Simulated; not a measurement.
# NH on Zr(0001), hcp start, 2x2 cell: work function, bands and core levels, part 2 of 5

Wanted: core-level shifts and unfolded surface bands for NH on Zr(0001), hcp start, 2x2 cell.

DFT, PBE, plane-wave PAW, default files, scalar-relativistic (the session's first sound run).

So far, work function, upper face (eV): step 2 (the clean face) 4.16.

## 3. Relaxation

System of this step: Zr16HN. The cell holds 18 atoms: 1 H, 1 N and 16 Zr. Cell: a = 6.460 Å, b = 6.460 Å, c = 24.935 Å, α = 90.0°, β = 90.0°, γ = 60.0°. It derives from Zr. How the cell was made: adsorbate; added: NH; site: hcp; coverage 0.25 monolayer; cell: 2x2; on one face. Regions: ad, 2 atoms (1 H and 1 N); L1, 4 atoms (4 Zr); L2, 4 atoms (4 Zr); L3, 4 atoms (4 Zr); rest, 4 atoms (4 Zr). Vacuum lies along c.

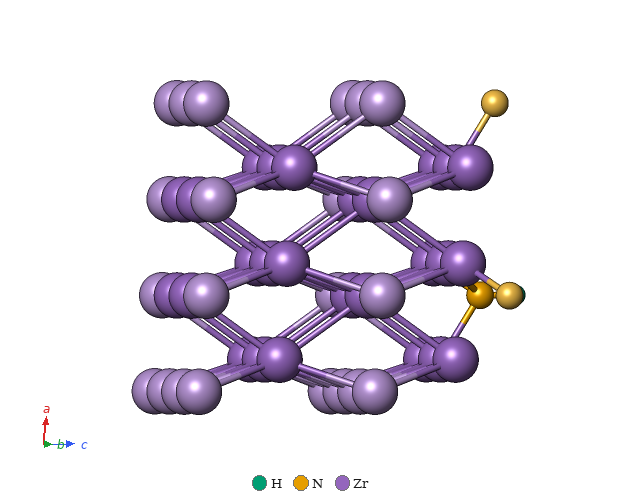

The cell of this step (hydrogen teal, nitrogen orange, zirconium purple). Some periodic images of atoms are drawn too.

Levels and vacuum steps follow bond lengths, so the atoms are relaxed first. 8 atoms are held to stand for the bulk. A dipole correction cancels the field between unlike faces.

input.yaml reads:

```yaml
crystal:
  lattice:
    - [6.46, 0.0, 0.0]
    - [3.23, 5.5945241084, 0.0]
    - [0.0, 0.0, 24.935]
  atoms:
    - { symbol: H, position: [0.334641511, 0.333333333, 0.699217967] }
    - { symbol: "N", position: [0.333822338, 0.333333333, 0.657910567] }
    - { symbol: Zr, position: [0.0, 0.0, 0.611790656] }
    - { symbol: Zr, position: [0.5, 0.0, 0.611790656] }
    - { symbol: Zr, position: [0.0, 0.5, 0.611790656] }
    - { symbol: Zr, position: [0.5, 0.5, 0.611790656] }
    - { symbol: Zr, position: [0.833333333, 0.333333333, 0.508121115] }
    - { symbol: Zr, position: [0.333333333, 0.333333333, 0.508121115] }
    - { symbol: Zr, position: [0.833333333, 0.833333333, 0.508121115] }
    - { symbol: Zr, position: [0.333333333, 0.833333333, 0.508121115] }
    - { symbol: Zr, position: [0.0, 0.0, 0.404451574] }
    - { symbol: Zr, position: [0.5, 0.0, 0.404451574] }
    - { symbol: Zr, position: [0.0, 0.5, 0.404451574] }
    - { symbol: Zr, position: [0.5, 0.5, 0.404451574] }
    - { symbol: Zr, position: [0.833333333, 0.333333333, 0.300782033] }
    - { symbol: Zr, position: [0.333333333, 0.333333333, 0.300782033] }
    - { symbol: Zr, position: [0.833333333, 0.833333333, 0.300782033] }
    - { symbol: Zr, position: [0.333333333, 0.833333333, 0.300782033] }
kpoints:
  mp_grid: { grid: [6, 6, 1] }
scf:
  occupations: { method: fermi_dirac, width: 0.05 }
  n_extra_bands: 14
hamiltonian:
  xc: pbe
  pseudopotentials: { kind: paw }
output:
  forces: true
  write_potential: true
  volumetric_format: []
efield:
  axis: 3
  dipole_correction: true
relax:
  f_tol: 0.03
  max_steps: 45
  constraints: [{ sites: [10, 11, 12, 13, 14, 15, 16, 17] }]
```

Started as:

```sh
$ dft run input.yaml --threads 8 --pin off --max-ram 20480MiB --backend cpu --events-out ev --progress --plain --runs-dir out
```

Numbers of over 12 decimals in the logs are rounded to 6 here.

The log of the run:

```text
[...]
Crystal: 18 atoms, lattice volume = 901.167 Å³
Basis set: ecut = 420 eV, 17603 PW (Γ), exchange–correlation on 90×90×360 points (8 copies of the dense FFT grid, shifted against one another)
Bands: 113, of which v1, the nominal top of the filled ones, is band 99 counted from 1 (98 counted from 0)
Symmetry: 1 space group operations
[...]
k-points: 20 of 36 (time reversal used)
[...]
SCF iter   1: F=—  HF=-67336.577258 eV  |F-HF|=—  |Δ(HF+E_count)|=         —  Δρ=4.83e-3  dr2=2.08e0  ethr=1.77e-3  p=0.142 e·Å  D=2.86e-2 V/Å  ΔV_dip=-0.71 eV  dr2_dipole=8.25e-5  V_vac-E_F(+/−)=3.43/4.14 eV  ⟨swp⟩=7.9  Hψ=10221  notcnv=0
[...]
SCF iter   6: F=-67336.532118 eV  HF=-67336.532131 eV  |F-HF|=1.29e-5  |Δ(HF+E_count)|=   1.58e-5  Δρ=2.47e-5  dr2=1.77e-5  ethr=1.14e-8  p=0.165 e·Å  D=3.31e-2 V/Å  ΔV_dip=-0.82 eV  dr2_dipole=1.21e-6  V_vac-E_F(+/−)=3.36/4.19 eV  ⟨swp⟩=14.4  Hψ=24337  notcnv=0
[...]
SCF 1 converged in 6 iterations: F = -67336.532118 eV  dr2 = 1.77e-5
[...]
relax step   1: F+E_penalty+E_count = -67336.53211768 eV  Δ(F+E_penalty+E_count) = +0.000e0 eV  max|allowed force component| = 1.149e0 eV/Å  Δτ_max = 0.0000 Å  (6 SCF iters, dr2 threshold 2.25e-5 eV, accepted)
[...]
SCF iter   1: F=—  HF=-67336.879735 eV  |F-HF|=—  |Δ(HF+E_count)|=         —  Δρ=5.24e-3  dr2=2.59e0  ethr=9.76e-4  p=0.165 e·Å  D=3.31e-2 V/Å  ΔV_dip=-0.82 eV  dr2_dipole=5.70e-1  V_vac-E_F(+/−)=3.37/4.20 eV  ⟨swp⟩=1.6  Hψ=7336  notcnv=0
[...]
eigensolver tolerance schedule calibrated: the retry pair's looser diagonalisation under-reported the residual by θ = 0.25 (0.51/decade); ethr = c·dr2/N_el runs at the constant in force after the calibration composes with the one it found (an armed cap, an earlier calibration), c = 3.9e-3
[...]
SCF iter   2: F=—  HF=-67336.770196 eV  |F-HF|=—  |Δ(HF+E_count)|=   1.10e-1  Δρ=2.61e-3  dr2=2.79e-1  ethr=5.09e-5  p=0.182 e·Å  D=3.66e-2 V/Å  ΔV_dip=-0.91 eV  dr2_dipole=3.20e-2  V_vac-E_F(+/−)=3.26/4.18 eV  ⟨swp⟩=4.9  Hψ=5334  notcnv=0
[...]
SCF iter   6: F=-67336.742132 eV  HF=-67336.742140 eV  |F-HF|=7.56e-6  |Δ(HF+E_count)|=   5.76e-6  Δρ=3.16e-5  dr2=1.92e-5  ethr=1.62e-9  p=0.168 e·Å  D=3.37e-2 V/Å  ΔV_dip=-0.84 eV  dr2_dipole=1.04e-7  V_vac-E_F(+/−)=3.34/4.18 eV  ⟨swp⟩=11.4  Hψ=23429  notcnv=0
[...]
SCF 2 converged in 6 iterations: F = -67336.742132 eV  dr2 = 1.92e-5
[...]
relax step   2: F+E_penalty+E_count = -67336.74213217 eV  Δ(F+E_penalty+E_count) = -2.100e-1 eV  max|allowed force component| = 2.327e-1 eV/Å  Δτ_max = 0.1949 Å  (6 SCF iters, dr2 threshold 8.24e-5 eV, accepted)
[...]
SCF iter   7: F=-67336.785105 eV  HF=-67336.785105 eV  |F-HF|=3.34e-7  |Δ(HF+E_count)|=   1.26e-6  Δρ=5.43e-6  dr2=7.13e-7  ethr=1.71e-9  p=0.168 e·Å  D=3.37e-2 V/Å  ΔV_dip=-0.84 eV  dr2_dipole=1.72e-8  V_vac-E_F(+/−)=3.34/4.18 eV  ⟨swp⟩=12.5  Hψ=20269  notcnv=0
[...]
SCF 3 converged in 7 iterations: F = -67336.785105 eV  dr2 = 7.13e-7
relax step   3: F+E_penalty+E_count = -67336.78510486 eV  Δ(F+E_penalty+E_count) = -4.297e-2 eV  max|allowed force component| = 1.094e-1 eV/Å  Δτ_max = 0.0777 Å  (7 SCF iters, dr2 threshold 3.39e-6 eV, accepted)
[...]
relax step   4: F+E_penalty+E_count = -67336.78880655 eV  Δ(F+E_penalty+E_count) = -3.702e-3 eV  max|allowed force component| = 3.620e-2 eV/Å  Δτ_max = 0.0251 Å  (7 SCF iters, accepted)
SCF iter   1: F=—  HF=-67336.789868 eV  |F-HF|=—  |Δ(HF+E_count)|=         —  Δρ=2.56e-4  dr2=2.14e-3  ethr=3.90e-6  p=0.168 e·Å  D=3.37e-2 V/Å  ΔV_dip=-0.84 eV  dr2_dipole=3.88e-5  V_vac-E_F(+/−)=3.34/4.18 eV  ⟨swp⟩=2.0  Hψ=3698  notcnv=0
[...]
SCF iter   6: F=-67336.789072 eV  HF=-67336.789072 eV  |F-HF|=9.76e-9  |Δ(HF+E_count)|=   4.81e-8  Δρ=1.04e-6  dr2=2.23e-8  ethr=5.05e-11  p=0.168 e·Å  D=3.36e-2 V/Å  ΔV_dip=-0.84 eV  dr2_dipole=2.40e-9  V_vac-E_F(+/−)=3.34/4.18 eV  ⟨swp⟩=10.4  Hψ=16313  notcnv=0
[...]
SCF 5 converged in 6 iterations: F = -67336.789072 eV  dr2 = 2.23e-8
relax step   5: F+E_penalty+E_count = -67336.78907196 eV  Δ(F+E_penalty+E_count) = -2.654e-4 eV  max|allowed force component| = 8.504e-3 eV/Å  Δτ_max = 0.0039 Å  (6 SCF iters, accepted)
NSCF: frozen V_eff on 20 k-points
[...]
SCF converged after 6 iterations
Free energy (F): -67336.789072 eV
[...]
Internal energy: -67336.584852 eV  (E = F + TS)
E sigma→0 (E₀):  -67336.686962 eV
Entropy (-TS):   -0.204220 eV (-11.346 meV/atom)
Fermi energy:    3.815124 eV
Dipole field:    D = 0.033617 V/Å  (p = 0.167418 e·Å, saw-weighted, corrected)
Work function:   Φ+ = 3.3434 eV   Φ− = 4.1814 eV
[...]
--- Forces (eV/Å), atoms counted from 1 ---
  atom   1  H      0.00005881    -0.00000116    -0.00249407
  atom   2  N     -0.00308957     0.00000604     0.00835962
  atom   3  Zr    -0.00100671     0.00001444     0.00390281
  atom   4  Zr    -0.00006956     0.00735021    -0.00330543
  atom   5  Zr     0.00850371    -0.00493467    -0.00268500
  atom   6  Zr    -0.00431486    -0.00243591    -0.00392820
  atom   7  Zr    -0.00023895     0.00104045     0.00119014
  atom   8  Zr    -0.00054246     0.00001626    -0.00109193
  atom   9  Zr    -0.00068817    -0.00025686     0.00105221
  atom  10  Zr     0.00114414    -0.00079596     0.00133036
  atom  11  Zr    -0.00030278     0.00000278    -0.78184529
  atom  12  Zr     0.00010758     0.00548437    -0.48324970
  atom  13  Zr     0.00482056    -0.00271905    -0.48309924
  atom  14  Zr    -0.00469099    -0.00276849    -0.48340696
  atom  15  Zr     0.00008567    -0.04285685     0.55372290
  atom  16  Zr     0.00010515     0.00000056     0.56814895
  atom  17  Zr     0.03716606     0.02140689     0.55376204
  atom  18  Zr    -0.03706435     0.02144710     0.55368390
  max |Σ_I F_I| component: 4.71e-5 eV/Å
--- Band table (eV; the first three rows and the last of 20) ---
  k-point 0: bands = [... 95 lower, 3.9640, 4.0384, 4.1700, 4.3400, 4.4698, 4.4698, 4.5533, 4.6000, ... 10 higher]
  k-point 1: bands = [... 95 lower, 3.9312, 3.9556, 4.0855, 4.1449, 4.2292, 4.3304, 4.3377, 4.4392, ... 10 higher]
  k-point 2: bands = [... 95 lower, 3.6723, 3.7361, 3.7731, 3.8859, 3.9021, 3.9148, 3.9845, 4.0892, ... 10 higher]
  k-point 19: bands = [... 95 lower, 3.3708, 3.5137, 3.5310, 3.5943, 3.6152, 3.6897, 3.7815, 3.9240, ... 10 higher]
--- Relaxed structure (5 steps of the walk, 5 accepted, 0 SCFs on fresh bases) ---
  F+E_penalty+E_count = -67336.78907196 eV   max|allowed force component| = 8.504e-3 eV/Å
  atoms:
    - { symbol: H, position: [0.333420, 0.333333, 0.704375] }
    - { symbol: N, position: [0.333445, 0.333333, 0.663033] }
    - { symbol: Zr, position: [6.857099164337401e-5, -7.144817834927819e-7, 0.602092] }
    - { symbol: Zr, position: [0.496651, 0.0067408, 0.615128] }
    - { symbol: Zr, position: [0.00675339, 0.496633, 0.615129] }
    - { symbol: Zr, position: [0.496648, 0.496625, 0.615128] }
    - { symbol: Zr, position: [0.828260, 0.343612, 0.510474] }
    - { symbol: Zr, position: [0.333397, 0.333332, 0.513913] }
    - { symbol: Zr, position: [0.828249, 0.828183, 0.510478] }
    - { symbol: Zr, position: [0.343656, 0.828204, 0.510471] }
    - { symbol: Zr, position: [0.0, 0.0, 0.404452] }
    - { symbol: Zr, position: [0.5, 0.0, 0.404452] }
    - { symbol: Zr, position: [0.0, 0.5, 0.404452] }
    - { symbol: Zr, position: [0.5, 0.5, 0.404452] }
    - { symbol: Zr, position: [0.833333, 0.333333333, 0.300782] }
    - { symbol: Zr, position: [0.333333, 0.333333333, 0.300782] }
    - { symbol: Zr, position: [0.833333, 0.833333333, 0.300782] }
    - { symbol: Zr, position: [0.333333, 0.833333333, 0.300782] }
```

The job ended after 65 s (8 threads of Intel Xeon 6975P-C (Granite Rapids), shared host; peak memory 4.3 GiB; 8.4 min of CPU time).

Step by step:

| step | energy less that of the first step (eV) | largest force component (eV/Å) |
| --- | --- | --- |
| 1 | 0.0000 | 1.1485 |
| 2 | -0.2100 | 0.2327 |
| 3 | -0.2530 | 0.1094 |
| 4 | -0.2567 | 0.0362 |
| 5 | -0.2570 | 0.0085 |

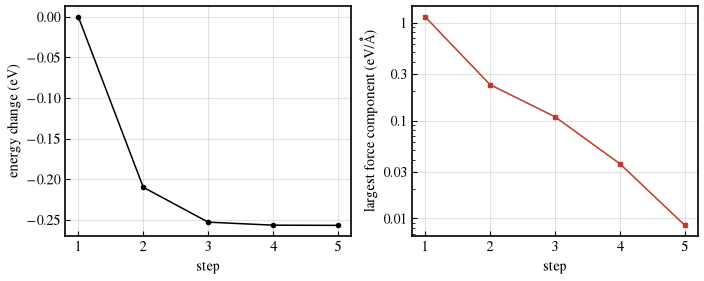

Energy and largest force along the relaxation.

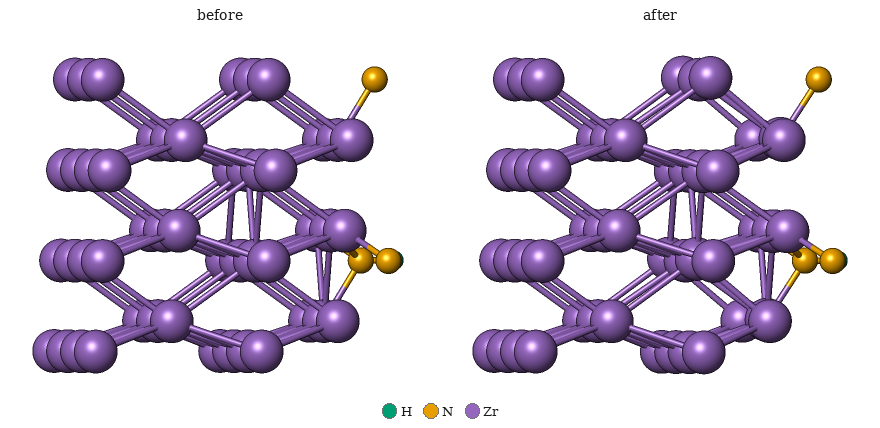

The structure before and after the relaxation, drawn at the same scale.

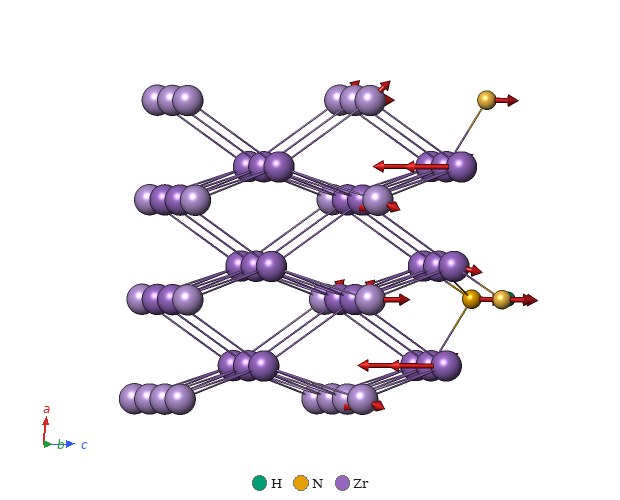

Displacements in the relaxation, exaggerated; the longest in the cell stands for 0.24 Å. H lies hidden behind other atoms in this view. Some periodic images of atoms are drawn too.

The atoms that moved most (Å):

| atom | dx | dy | dz | length |
| --- | --- | --- | --- | --- |
| Zr3 | 0.000 | 0.000 | -0.242 | 0.242 |
| Zr8 | 0.000 | 0.000 | 0.144 | 0.144 |
| H1 | -0.008 | 0.000 | 0.129 | 0.129 |
| N2 | -0.002 | 0.000 | 0.128 | 0.128 |
| Zr5 | 0.033 | -0.019 | 0.083 | 0.091 |
| Zr4 | 0.000 | 0.038 | 0.083 | 0.091 |
| Zr6 | -0.033 | -0.019 | 0.083 | 0.091 |
| Zr10 | 0.050 | -0.029 | 0.059 | 0.082 |

This step gave:

- free energy: -67336.7891 eV
- energy at zero smearing: -67336.6870 eV
- smearing term TS: 0.2042 eV
- Fermi energy: 3.815 eV
- symmetry operations: 1
- work function, upper face: 3.343 eV
- work function, lower face: 4.182 eV

The relaxation ends 14 meV an atom lower, with a largest force component of 0.0085 eV/Å on the free atoms. For the work function, upper face, step 2 gave 4.16 eV; this run, with 18 atoms, gives 3.34 eV (-20 %).

(Continued in part 3 of 5.)

[Logs are printed without paths, hosts, clocks, repeated set-up lines and the standing remarks that a program may print on its own settings, such as how far it seeks lower states.]

[Hosts, paths, dates, database ids (printed as entryN), source tags and the programs' standing remarks are cut or masked in the printed files.]

[Maps of the electrostatic potential energy from the program leave out the sawtooth potential of an applied field or a dipole correction, so their vacuum need not be flat; work functions include it.]
